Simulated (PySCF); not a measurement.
## Geometry relaxation of C$_{2}$H$_{7}$AlO$_{2}$

- system: C$_{2}$H$_{7}$AlO$_{2}$, SMILES C[CH2][Al]([OH])[OH]
- method: PBE0-D3(BJ)/def2-SVP geometry optimisation, gas phase (PySCF 2.14.0)

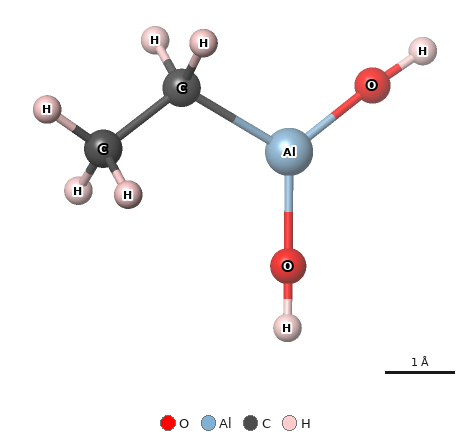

Figure 1. The input geometry (ball-and-stick view, seen at a tilt). Sticks mark near contacts. Bond lengths as drawn: Al–C 1.97 Å, Al–O 1.65 to 1.68 Å, C–C 1.54 Å, C–H 1.07 to 1.13 Å and H–O 0.91 to 0.95 Å.

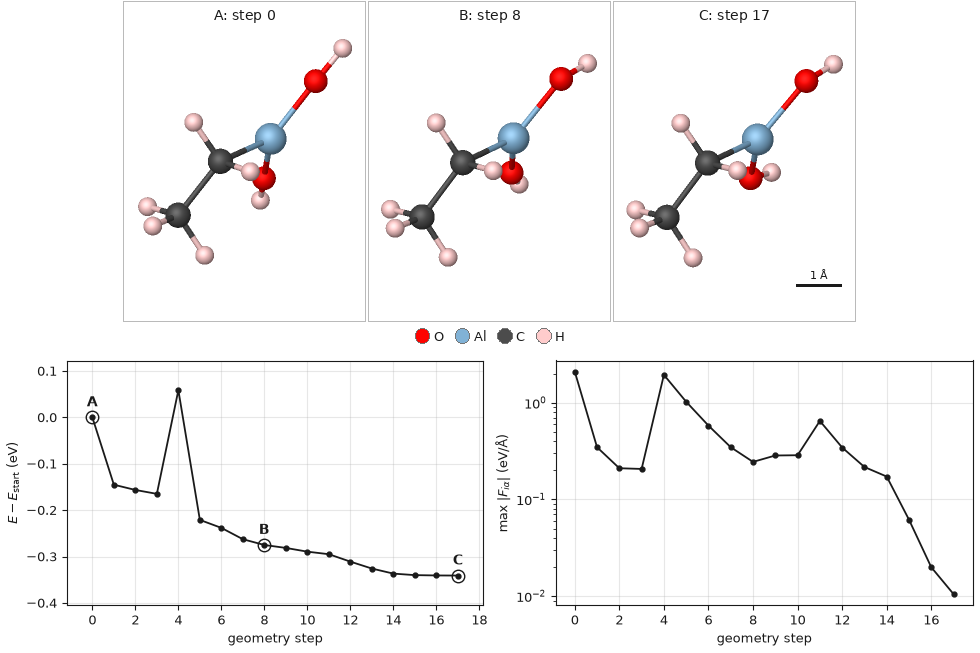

Figure 2. Frames of the relaxation (ball-and-stick view, seen at a tilt) above the curves, on which the letters mark them (steps are counted from 0).

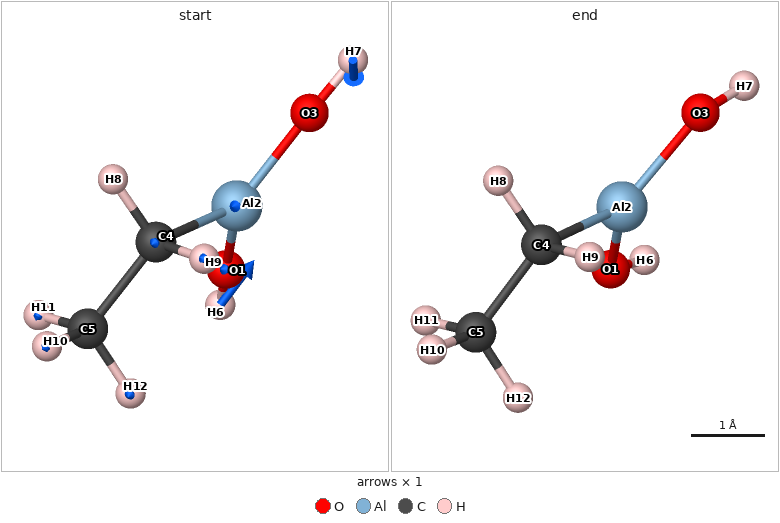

Figure 3. Before (left) and after (right) the relaxation, at one scale (ball-and-stick view, seen at a tilt). The blue arrows give the displacements, at true length. Over 17 geometry steps the energy falls by 0.341 eV. The largest force component goes from 2.1 to 0.011 eV/Å. H6 moves most after the best rigid fit: 0.78 Å. Largest moves by element: H 0.78 Å, Al 0.14 Å, O 0.11 Å, C 0.10 Å. Distances before and after: Al2–O3 1.648 → 1.704 Å, O1–H6 0.907 → 0.957 Å, Al2–C4 1.974 → 1.944 Å, C5–H11 1.072 → 1.101 Å. Among the angles that change: Al2–O1–H6 178.8° → 128.8°, Al2–O3–H7 176.0° → 128.6°, O3–Al2–C4 115.3° → 118.9°. (Atoms are counted from 1 in the order of the input.)

The input and output of the run follow.

The input:
```
{"job": {"xc": "PBE0", "basis": "def2-SVP", "d3": "d3bj", "grid": 2, "kind": "geom", "shake": 0.01}, "charge": 0, "multiplicity": 1}
O      2.095537    -0.197178     0.686773
Al     0.929148     0.814472     0.026397
O      1.146874     2.392420    -0.397530
C     -0.877021     0.091464    -0.309142
C     -1.099476    -1.378826     0.083726
H      2.713823    -0.748142     1.056763
H      1.334723     3.295646    -0.618413
H     -1.133031     0.219041    -1.370518
H     -1.636442     0.717435     0.245540
H     -2.119248    -1.705702    -0.098491
H     -0.423399    -2.017332    -0.449567
H     -0.892998    -1.510884     1.161462
```

The first line tells a small driver script what to run in PySCF; the rest is the geometry in Å.

Run as:
```bash
OMP_NUM_THREADS=1 python <driver script> task.json out
```

What the program printed:
```
step   0  E = -472.78526422  max force = 0.040922
step   1  E = -472.79059891  max force = 0.006756
step   2  E = -472.79101446  max force = 0.004095
step   3  E = -472.79132408  max force = 0.004027
step   4  E = -472.78310863  max force = 0.037882
step   5  E = -472.79338839  max force = 0.019958
step   6  E = -472.79401885  max force = 0.011307
step   7  E = -472.79491692  max force = 0.006758
step   8  E = -472.79537463  max force = 0.004765
step   9  E = -472.79560711  max force = 0.005548
step  10  E = -472.79590354  max force = 0.005583
step  11  E = -472.79610540  max force = 0.012635
step  12  E = -472.79669312  max force = 0.006711
step  13  E = -472.79724055  max force = 0.004219
step  14  E = -472.79764211  max force = 0.003359
step  15  E = -472.79776190  max force = 0.001203
step  16  E = -472.79778812  max force = 0.000387
step  17  E = -472.79779648  max force = 0.000205
optimisation converged
```

Trajectory as extended XYZ (Å, eV, eV/Å), 18 frames, from step=0 to step=17:
```
12
Properties=species:S:1:pos:R:3:forces:R:3 step=0 energy=-12865.14233
O     2.0955   -0.1972    0.6868   -2.1043   1.9631  -1.2764
Al    0.9292    0.8145    0.0264   -0.4532  -0.9494   0.1301
O     1.1469    2.3924   -0.3975    0.2351   0.7498  -0.1524
C    -0.8770    0.0915   -0.3091   -0.4703  -0.0371   0.6856
C    -1.0995   -1.3788    0.0837    0.1543   1.1423   0.7939
H     2.7138   -0.7481    1.0568    1.8768  -1.5761   1.0944
H     1.3347    3.2957   -0.6184    0.0877  -0.1702   0.0807
H    -1.1330    0.2190   -1.3705    0.0304   0.1881  -0.1966
H    -1.6364    0.7174    0.2455    0.5979  -0.2098  -0.4127
H    -2.1193   -1.7057   -0.0985   -0.4850  -0.2087  -0.1354
H    -0.4234   -2.0173   -0.4496    0.5785  -0.7524  -0.4936
H    -0.8930   -1.5109    1.1615   -0.0479  -0.1395  -0.1175
12
Properties=species:S:1:pos:R:3:forces:R:3 step=1 energy=-12865.28749
O     2.0774   -0.1207    0.5670    0.1536  -0.2865   0.1094
Al    0.8517    0.8125   -0.0573    0.0396   0.1920   0.0724
O     1.1749    2.4025   -0.4593   -0.3474  -0.0152  -0.1057
C    -0.9417    0.0739   -0.2674    0.0945  -0.0752  -0.2647
C    -1.1174   -1.3842    0.1522   -0.0134  -0.0557  -0.0899
H     2.7680   -0.6482    0.9418   -0.0169   0.0449  -0.0301
H     1.5776    3.2454   -0.6065    0.1457   0.0074   0.0272
H    -1.2268    0.2066   -1.3308    0.0160  -0.0089   0.0907
H    -1.6425    0.7190    0.2816   -0.1036   0.1401   0.0989
H    -2.1469   -1.7471   -0.0207    0.0633   0.0228   0.0215
H    -0.4399   -2.0558   -0.4022   -0.0369   0.0360   0.0218
H    -0.8949   -1.5313    1.2195    0.0056  -0.0017   0.0485
12
Properties=species:S:1:pos:R:3:forces:R:3 step=2 energy=-12865.29880
O     2.0675   -0.1588    0.5784   -0.0304  -0.0165  -0.0024
Al    0.8609    0.8184   -0.0346    0.0768  -0.0488   0.0362
O     1.1405    2.4080   -0.4669   -0.2106   0.0471  -0.0612
C    -0.9289    0.0842   -0.2672   -0.0386   0.0124  -0.0292
C    -1.1062   -1.3746    0.1492   -0.0067   0.0011   0.0014
H     2.7483   -0.7047    0.9426    0.0395   0.0340  -0.0013
H     1.5458    3.2489   -0.6254    0.1534  -0.0341   0.0493
H    -1.2055    0.2200   -1.3295    0.0058   0.0066   0.0095
H    -1.6347    0.7351    0.2816    0.0130  -0.0072  -0.0083
H    -2.1327   -1.7377   -0.0280   -0.0023  -0.0024   0.0080
H    -0.4262   -2.0441   -0.4016   -0.0005   0.0101  -0.0002
H    -0.8893   -1.5221    1.2192    0.0005  -0.0022  -0.0019
12
Properties=species:S:1:pos:R:3:forces:R:3 step=3 energy=-12865.30723
O     2.0694   -0.1615    0.5801   -0.1096   0.0269  -0.0267
Al    0.8569    0.8166   -0.0267    0.1352  -0.1383   0.0319
O     1.1322    2.4057   -0.4638   -0.2071   0.1405  -0.0801
C    -0.9330    0.0856   -0.2711   -0.0556   0.0491   0.0761
C    -1.1125   -1.3728    0.1457    0.0043   0.0208   0.0351
H     2.7614   -0.6967    0.9384    0.0492   0.0281   0.0066
H     1.5762    3.2301   -0.6106    0.1495  -0.0668   0.0614
H    -1.2053    0.2240   -1.3327    0.0024   0.0061  -0.0313
H    -1.6397    0.7394    0.2772    0.0477  -0.0491  -0.0383
H    -2.1380   -1.7365   -0.0310   -0.0264  -0.0057  -0.0039
H    -0.4318   -2.0413   -0.4039    0.0115  -0.0109  -0.0103
H    -0.8965   -1.5198    1.2165   -0.0010  -0.0007  -0.0207
12
Properties=species:S:1:pos:R:3:forces:R:3 step=4 energy=-12865.08367
O     2.1120   -0.1716    0.6066   -1.1919   0.6770  -0.3359
Al    0.8142    0.8038    0.0709   -0.3288  -1.9480  -0.0897
O     1.0008    2.3940   -0.4293    0.8424   0.7226   0.1390
C    -0.9775    0.1446   -0.3429   -0.2386   0.2127   1.6396
C    -1.2069   -1.3068    0.0745    0.0728   0.3157   0.4672
H     2.9699   -0.4649    0.8667    0.3259  -0.0058   0.1120
H     1.9436    2.4807   -0.2488    0.2956   0.9614  -0.2556
H    -1.1873    0.3291   -1.3902   -0.0266   0.0264  -0.6857
H    -1.6776    0.8480    0.2068    0.4608  -0.5678  -0.3891
H    -2.2261   -1.6628   -0.0861   -0.3737  -0.0857  -0.1678
H    -0.5290   -1.9680   -0.4652    0.1824  -0.3327  -0.1695
H    -0.9966   -1.4534    1.1549   -0.0202   0.0243  -0.2646
12
Properties=species:S:1:pos:R:3:forces:R:3 step=5 energy=-12865.36340
O     2.0886   -0.1680    0.5926   -0.7103   0.3370  -0.2070
Al    0.8255    0.8023    0.0211    0.2909  -1.0263   0.0544
O     1.0493    2.3949   -0.4453    0.1924   0.8410  -0.1460
C    -0.9676    0.1055   -0.3084   -0.1345   0.2268   0.8889
C    -1.1691   -1.3496    0.1101    0.0609   0.1780   0.2796
H     2.8831   -0.5731    0.9031    0.1628   0.0019   0.0624
H     1.8436    2.9278   -0.4288    0.0041  -0.0167   0.0228
H    -1.2090    0.2676   -1.3623   -0.0286   0.0050  -0.3752
H    -1.6716    0.7851    0.2409    0.2792  -0.3374  -0.2350
H    -2.1900   -1.7129   -0.0573   -0.2103  -0.0384  -0.0949
H    -0.4878   -2.0120   -0.4339    0.1035  -0.1845  -0.0936
H    -0.9555   -1.4949    1.1862   -0.0101   0.0135  -0.1564
12
Properties=species:S:1:pos:R:3:forces:R:3 step=6 energy=-12865.38055
O     2.0897   -0.1517    0.5850   -0.5134   0.1343  -0.1267
Al    0.8259    0.7994    0.0031    0.3561  -0.5170   0.0164
O     1.0804    2.4017   -0.4445    0.0293   0.5814  -0.1233
C    -0.9685    0.0942   -0.3007   -0.0705   0.1729   0.5738
C    -1.1725   -1.3613    0.1166    0.0509   0.1128   0.1833
H     2.8821   -0.5553    0.9055    0.0969   0.0236   0.0336
H     1.8405    2.9833   -0.4440   -0.0408  -0.1607   0.0537
H    -1.2179    0.2513   -1.3585   -0.0132  -0.0022  -0.2225
H    -1.6684    0.7691    0.2481    0.1823  -0.2277  -0.1606
H    -2.1978   -1.7185   -0.0529   -0.1296  -0.0107  -0.0663
H    -0.4959   -2.0305   -0.4301    0.0590  -0.1154  -0.0593
H    -0.9582   -1.5090    1.1904   -0.0069   0.0087  -0.1023
12
Properties=species:S:1:pos:R:3:forces:R:3 step=7 energy=-12865.40499
O     2.0967   -0.1311    0.5757   -0.3475  -0.0806  -0.0446
Al    0.8198    0.7907   -0.0111    0.2782  -0.0160  -0.0726
O     1.0945    2.4193   -0.4352    0.1314   0.1928   0.0056
C    -0.9776    0.0903   -0.3048    0.0148   0.0792   0.3226
C    -1.2050   -1.3628    0.1096    0.0323   0.0515   0.0905
H     2.9308   -0.4520    0.8878    0.0505   0.0545   0.0072
H     1.9455    2.8618   -0.3601   -0.2006  -0.1126  -0.0069
H    -1.2264    0.2497   -1.3669    0.0036  -0.0097  -0.0859
H    -1.6646    0.7704    0.2432    0.0795  -0.1232  -0.0911
H    -2.2396   -1.6994   -0.0609   -0.0549   0.0130  -0.0444
H    -0.5427   -2.0471   -0.4406    0.0164  -0.0536  -0.0285
H    -0.9919   -1.5172    1.1811   -0.0037   0.0046  -0.0517
12
Properties=species:S:1:pos:R:3:forces:R:3 step=8 energy=-12865.41745
O     2.0787   -0.1544    0.5708   -0.1178  -0.1823   0.0227
Al    0.8319    0.7896   -0.0275    0.0916   0.2450  -0.0807
O     1.0965    2.4327   -0.4349    0.0482  -0.0997   0.0437
C    -0.9648    0.0909   -0.3001    0.0462  -0.0097   0.0692
C    -1.2078   -1.3595    0.1119    0.0041  -0.0052   0.0013
H     2.9196   -0.4550    0.8876    0.0395   0.0802  -0.0110
H     1.9506    2.8620   -0.3455   -0.0843  -0.0248  -0.0101
H    -1.2155    0.2472   -1.3651   -0.0018  -0.0060  -0.0040
H    -1.6454    0.7710    0.2446   -0.0194  -0.0021  -0.0139
H    -2.2494   -1.6766   -0.0636   -0.0018   0.0071  -0.0109
H    -0.5576   -2.0553   -0.4416   -0.0054  -0.0030  -0.0008
H    -0.9974   -1.5200    1.1814    0.0008   0.0005  -0.0053
12
Properties=species:S:1:pos:R:3:forces:R:3 step=9 energy=-12865.42377
O     2.0577   -0.1848    0.5691    0.0174  -0.2356   0.0615
Al    0.8424    0.7901   -0.0368   -0.0657   0.2853  -0.0552
O     1.1025    2.4371   -0.4335   -0.0019  -0.1919   0.0392
C    -0.9551    0.0949   -0.2951    0.0319  -0.0496  -0.0867
C    -1.2078   -1.3547    0.1130   -0.0133  -0.0262  -0.0425
H     2.9065   -0.4634    0.8868    0.0453   0.0987  -0.0204
H     1.9529    2.8677   -0.3393    0.0205   0.0433  -0.0067
H    -1.2067    0.2481   -1.3621   -0.0019   0.0017   0.0405
H    -1.6354    0.7752    0.2453   -0.0509   0.0474   0.0239
H    -2.2529   -1.6599   -0.0681    0.0269   0.0022   0.0124
H    -0.5644   -2.0565   -0.4426   -0.0106   0.0272   0.0128
H    -1.0003   -1.5209    1.1813    0.0022  -0.0023   0.0213
12
Properties=species:S:1:pos:R:3:forces:R:3 step=10 energy=-12865.43184
O     2.0258   -0.2331    0.5686    0.1371  -0.2871   0.0967
Al    0.8521    0.7878   -0.0436   -0.2303   0.2747  -0.0192
O     1.1230    2.4352   -0.4256   -0.0172  -0.2314   0.0292
C    -0.9484    0.1030   -0.2901    0.0037  -0.0789  -0.2426
C    -1.2123   -1.3462    0.1116   -0.0239  -0.0461  -0.0770
H     2.8955   -0.4542    0.8784    0.0579   0.1129  -0.0266
H     1.9766    2.8535   -0.3211    0.1029   0.1136  -0.0083
H    -1.1988    0.2539   -1.3596    0.0020   0.0083   0.0814
H    -1.6301    0.7837    0.2439   -0.0703   0.0913   0.0633
H    -2.2604   -1.6390   -0.0772    0.0502  -0.0037   0.0341
H    -0.5744   -2.0524   -0.4461   -0.0146   0.0510   0.0261
H    -1.0093   -1.5196    1.1788    0.0022  -0.0047   0.0428
12
Properties=species:S:1:pos:R:3:forces:R:3 step=11 energy=-12865.43733
O     1.9342   -0.3684    0.5692    0.5154  -0.2894   0.1705
Al    0.8736    0.7729   -0.0518   -0.6497   0.2343   0.0331
O     1.2021    2.4135   -0.3940   -0.0548  -0.2695  -0.0062
C    -0.9372    0.1242   -0.2788   -0.0817  -0.1100  -0.5703
C    -1.2260   -1.3248    0.1061   -0.0388  -0.0785  -0.1399
H     2.8491   -0.3883    0.8366    0.0979   0.0247   0.0000
H     2.0598    2.8103   -0.2703    0.2583   0.2281  -0.0024
H    -1.1818    0.2723   -1.3539    0.0033   0.0188   0.1582
H    -1.6237    0.8059    0.2400   -0.1099   0.1771   0.1451
H    -2.2788   -1.5917   -0.1014    0.0882  -0.0185   0.0762
H    -0.5970   -2.0383   -0.4549   -0.0252   0.0931   0.0506
H    -1.0350   -1.5149    1.1712   -0.0030  -0.0101   0.0853
12
Properties=species:S:1:pos:R:3:forces:R:3 step=12 energy=-12865.45333
O     1.9796   -0.3165    0.5716    0.2083  -0.2369   0.0947
Al    0.8600    0.7765   -0.0429   -0.3021   0.0937   0.0704
O     1.1771    2.4131   -0.4030   -0.0443  -0.1341  -0.0142
C    -0.9492    0.1161   -0.2859   -0.0353  -0.0703  -0.3451
C    -1.2229   -1.3339    0.1075   -0.0245  -0.0483  -0.0808
H     2.8849   -0.4104    0.8526    0.0358   0.1028  -0.0342
H     2.0253    2.8379   -0.2962    0.1636   0.1368  -0.0024
H    -1.1945    0.2660   -1.3579    0.0085   0.0103   0.0970
H    -1.6367    0.7973    0.2390   -0.0514   0.1034   0.0897
H    -2.2715   -1.6180   -0.0921    0.0548  -0.0094   0.0457
H    -0.5851   -2.0409   -0.4494   -0.0133   0.0565   0.0297
H    -1.0277   -1.5144    1.1746   -0.0002  -0.0045   0.0495
12
Properties=species:S:1:pos:R:3:forces:R:3 step=13 energy=-12865.46822
O     1.9861   -0.3303    0.5758    0.0937  -0.1542   0.0568
Al    0.8530    0.7673   -0.0297   -0.1733  -0.0209   0.0681
O     1.1975    2.3969   -0.3897   -0.0045  -0.0425  -0.0106
C    -0.9598    0.1175   -0.2905   -0.0247  -0.0378  -0.2169
C    -1.2339   -1.3329    0.1035   -0.0146  -0.0224  -0.0415
H     2.9045   -0.3576    0.8319    0.0071   0.0888  -0.0331
H     2.0529    2.8096   -0.2817    0.0920   0.1003  -0.0103
H    -1.1986    0.2706   -1.3620    0.0114   0.0056   0.0584
H    -1.6484    0.8012    0.2341   -0.0134   0.0578   0.0592
H    -2.2802   -1.6212   -0.0975    0.0325  -0.0059   0.0269
H    -0.5910   -2.0376   -0.4486   -0.0055   0.0320   0.0153
H    -1.0426   -1.5109    1.1725   -0.0007  -0.0009   0.0278
12
Properties=species:S:1:pos:R:3:forces:R:3 step=14 energy=-12865.47915
O     1.9767   -0.4070    0.5897    0.0132   0.1375  -0.0143
Al    0.8473    0.7338    0.0003   -0.0282  -0.1727   0.0283
O     1.2699    2.3435   -0.3482    0.0207   0.0832  -0.0084
C    -0.9738    0.1214   -0.2973   -0.0334   0.0316  -0.0279
C    -1.2563   -1.3284    0.0959    0.0090   0.0158   0.0155
H     2.8982   -0.2127    0.7658    0.0170  -0.0683   0.0198
H     2.1154    2.7821   -0.2551   -0.0239  -0.0066  -0.0079
H    -1.1958    0.2820   -1.3688    0.0038  -0.0032  -0.0057
H    -1.6616    0.8113    0.2255    0.0245  -0.0016   0.0127
H    -2.2990   -1.6190   -0.1130   -0.0046  -0.0044  -0.0038
H    -0.6045   -2.0312   -0.4454    0.0033  -0.0123  -0.0053
H    -1.0772   -1.5030    1.1686   -0.0013   0.0009  -0.0030
12
Properties=species:S:1:pos:R:3:forces:R:3 step=15 energy=-12865.48241
O     1.9908   -0.3675    0.5892   -0.0279  -0.0284   0.0174
Al    0.8446    0.7423   -0.0050    0.0618  -0.0237   0.0093
O     1.2363    2.3605   -0.3641   -0.0082   0.0293  -0.0037
C    -0.9718    0.1167   -0.2989   -0.0139   0.0040  -0.0140
C    -1.2488   -1.3331    0.0974    0.0008   0.0038   0.0059
H     2.9185   -0.2652    0.7970   -0.0096   0.0303  -0.0132
H     2.0794    2.8045   -0.2745   -0.0144  -0.0114  -0.0029
H    -1.1986    0.2770   -1.3693    0.0021  -0.0006  -0.0011
H    -1.6563    0.8057    0.2289    0.0113   0.0019   0.0074
H    -2.2920   -1.6269   -0.1057   -0.0026  -0.0021  -0.0024
H    -0.5985   -2.0357   -0.4465    0.0007  -0.0036  -0.0007
H    -1.0641   -1.5057    1.1694    0.0000   0.0004  -0.0021
12
Properties=species:S:1:pos:R:3:forces:R:3 step=16 energy=-12865.48312
O     1.9910   -0.3739    0.5931   -0.0144  -0.0016   0.0095
Al    0.8472    0.7382   -0.0046    0.0181  -0.0199   0.0051
O     1.2381    2.3578   -0.3614    0.0015   0.0088   0.0010
C    -0.9707    0.1163   -0.3001   -0.0060   0.0028  -0.0090
C    -1.2515   -1.3329    0.0958   -0.0004   0.0057   0.0041
H     2.9176   -0.2484    0.7947    0.0013   0.0099  -0.0043
H     2.0830    2.7980   -0.2694   -0.0102  -0.0005  -0.0046
H    -1.1969    0.2779   -1.3705   -0.0002  -0.0005  -0.0008
H    -1.6526    0.8072    0.2287    0.0111  -0.0011   0.0036
H    -2.2955   -1.6240   -0.1073   -0.0014  -0.0012  -0.0020
H    -0.6033   -2.0372   -0.4485    0.0007  -0.0029  -0.0011
H    -1.0671   -1.5064    1.1676   -0.0001   0.0007  -0.0015
12
Properties=species:S:1:pos:R:3:forces:R:3 step=17 energy=-12865.48335
O     1.9930   -0.3759    0.5987   -0.0050   0.0105   0.0048
Al    0.8494    0.7345   -0.0040    0.0030  -0.0084   0.0016
O     1.2370    2.3549   -0.3608   -0.0002  -0.0014   0.0002
C    -0.9689    0.1146   -0.3013    0.0030  -0.0016  -0.0047
C    -1.2528   -1.3340    0.0942   -0.0023   0.0029   0.0016
H     2.9184   -0.2361    0.7971    0.0032  -0.0012   0.0000
H     2.0788    2.8009   -0.2711   -0.0038   0.0005  -0.0024
H    -1.1955    0.2778   -1.3712   -0.0016   0.0007  -0.0008
H    -1.6477    0.8069    0.2295    0.0041   0.0003   0.0020
H    -2.2976   -1.6228   -0.1083   -0.0006  -0.0008  -0.0011
H    -0.6066   -2.0397   -0.4508    0.0004  -0.0019  -0.0006
H    -1.0681   -1.5083    1.1659   -0.0001   0.0003  -0.0005
```

Results in brief:

| quantity | value |
| --- | --- |
| outcome | converged |
| total energy | −472.797796 hartree |
| dipole moment | 2.00 D |
| point group | C1 |
| hardware | 1 CPU thread, shared host |
| wall time | 1.7 min |
| peak memory | 0.56 GiB |

Hardware used: one thread of Arm Neoverse V1. The machine was shared with other jobs.
